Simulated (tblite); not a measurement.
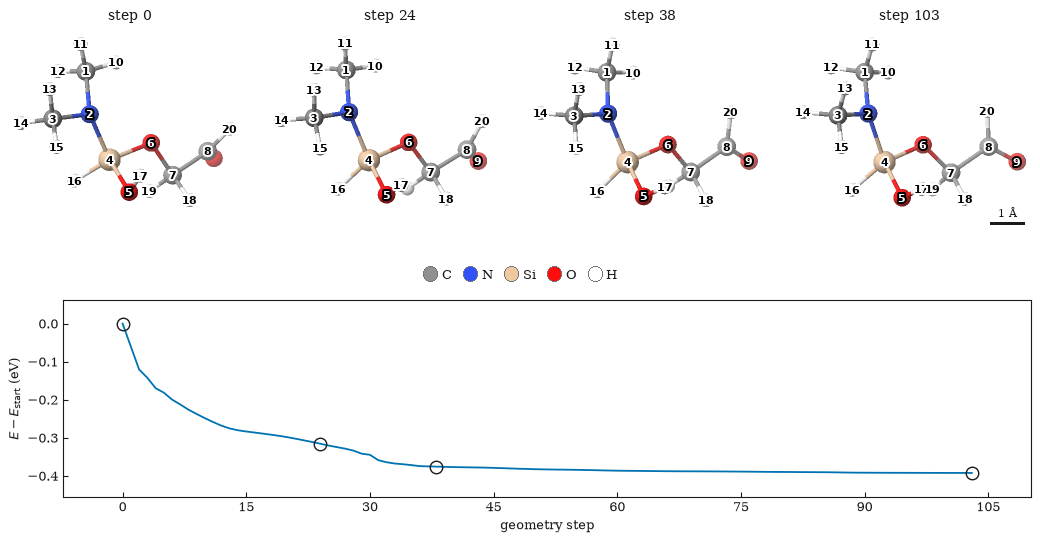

Frames of a relaxation of C4H11NO3Si, marked on the history of the run. The picture is a ball-and-stick view, seen from a free direction.

All numbers below come from GFN2-xTB geometry optimisation, gas phase in tblite 0.8.0. 

Describe the path.

Answer. The largest move after the best rigid fit is that of O9, 1.00 Å. Largest moves by element: O 1.00 Å, H 0.87 Å, C 0.26 Å, Si 0.17 Å, N 0.13 Å. Some distances before and after: O6–C7 1.423 → 1.388 Å, Si4–O5 1.651 → 1.626 Å, C8–O9 1.223 → 1.197 Å, C1–N2 1.466 → 1.444 Å. Bond angles that change, for instance: O5–Si4–H16 113.2° → 99.5°, N2–Si4–H16 111.0° → 120.1°, Si4–O5–H17 112.8° → 121.1°. Among other motions, groups turn about C7–C8 by about 45°. The energy falls by 0.392 eV in 103 geometry steps. From step 0 to 24: H20 moves most (0.33 Å), energy −0.315 eV. From step 24 to 38: H20 moves most (0.44 Å), energy −0.060 eV. From step 38 to 103: O9 moves most (0.38 Å), energy −0.017 eV.

The GFN2-xTB geometry optimisation behind this (20 atoms in its input) took 1.4 s of wall time on one thread of Arm Neoverse N1, with a peak memory of 0.18 GiB. The host was shared with other jobs, which can slow a run.
